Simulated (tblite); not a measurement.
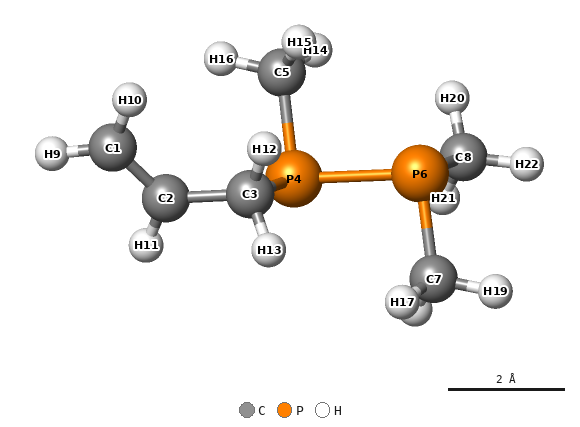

Starting structure of C₆H₁₄P₂. The picture is a ball-and-stick view, seen at a tilt.

Computed with GFN2-xTB geometry optimisation, gas phase in tblite 0.8.0.

```xyz
22

C     3.6404    0.1911   -0.6170
C     2.4347    0.6693   -1.0202
C     1.2807    0.8693   -0.0915
P     0.0261   -0.2675   -0.8060
C     0.5717   -1.8589   -0.0297
P    -1.6246    0.1686    0.7309
C    -2.1938    1.7392   -0.0375
C    -2.8628   -0.9739    0.0340
H     4.4524    0.0843   -1.3237
H     3.8149   -0.0985    0.4171
H     2.3190    0.9609   -2.0539
H     1.5142    0.6504    0.9506
H     0.9432    1.9175   -0.1520
H    -0.1813   -2.6348   -0.1768
H     0.7739   -1.7531    1.0357
H     1.4858   -2.2102   -0.5084
H    -1.4655    2.5405    0.1285
H    -2.3723    1.6342   -1.1094
H    -3.1355    2.0533    0.4359
H    -2.5941   -2.0176    0.2388
H    -2.9945   -0.8524   -1.0468
H    -3.8432   -0.7922    0.4971
```

Q: Where does the relaxation end?

A: H14 moves most after the best rigid fit: 0.28 Å. By element the largest moves are H 0.28 Å, C 0.14 Å, P 0.12 Å. Near-neighbour distances that change, for instance: P4–P6 2.297 → 2.201 Å, C3–P4 1.838 → 1.879 Å, C1–C2 1.358 → 1.321 Å, P6–C8 1.823 → 1.855 Å. Among the angles between lasting bonds that change: C2–C3–P4 101.7° → 109.6°, P4–C3–H13 111.0° → 107.0°, P4–C3–H12 113.2° → 109.3°. The energy falls by 5.17 kcal/mol in 98 geometry steps. Cost: 0.86 s on 1 thread of Arm Neoverse V1 (shared host).

Step by step:

```tsv
step	E − E(0), kcal/mol
0	0.00
1	-2.48
2	-3.90
3	-4.19
4	-4.32
5	-4.45
6	-4.53
7	-4.59
8	-4.63
9	-4.67
10	-4.70
15	-4.79
19	-4.86
24	-4.92
29	-4.98
33	-5.01
38	-5.04
42	-5.05
47	-5.07
52	-5.10
56	-5.11
61	-5.12
66	-5.12
70	-5.13
75	-5.14
79	-5.15
84	-5.15
89	-5.16
93	-5.17
98	-5.17
```

Final geometry:

```xyz
22

C     3.6155    0.1096   -0.5035
C     2.5251    0.6673   -0.9994
C     1.2737    0.8943   -0.2288
P    -0.0744   -0.2498   -0.8650
C     0.5914   -1.8236   -0.1490
P    -1.5363    0.1919    0.7200
C    -2.2357    1.7388   -0.0269
C    -2.8566   -0.9747    0.1382
H     4.4963   -0.0515   -1.1013
H     3.6751   -0.1990    0.5278
H     2.4915    0.9674   -2.0390
H     1.4247    0.7168    0.8389
H     0.9208    1.9187   -0.3781
H    -0.0601   -2.6508   -0.4241
H     0.6636   -1.7614    0.9361
H     1.5792   -2.0013   -0.5723
H    -1.5578    2.5704    0.1549
H    -2.3901    1.6229   -1.0987
H    -3.1860    1.9576    0.4576
H    -2.5729   -1.9967    0.3806
H    -3.0162   -0.8867   -0.9354
H    -3.7815   -0.7406    0.6633
```

The end point in the same view:

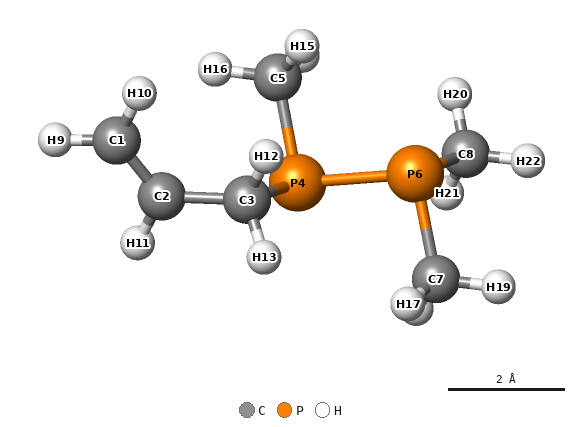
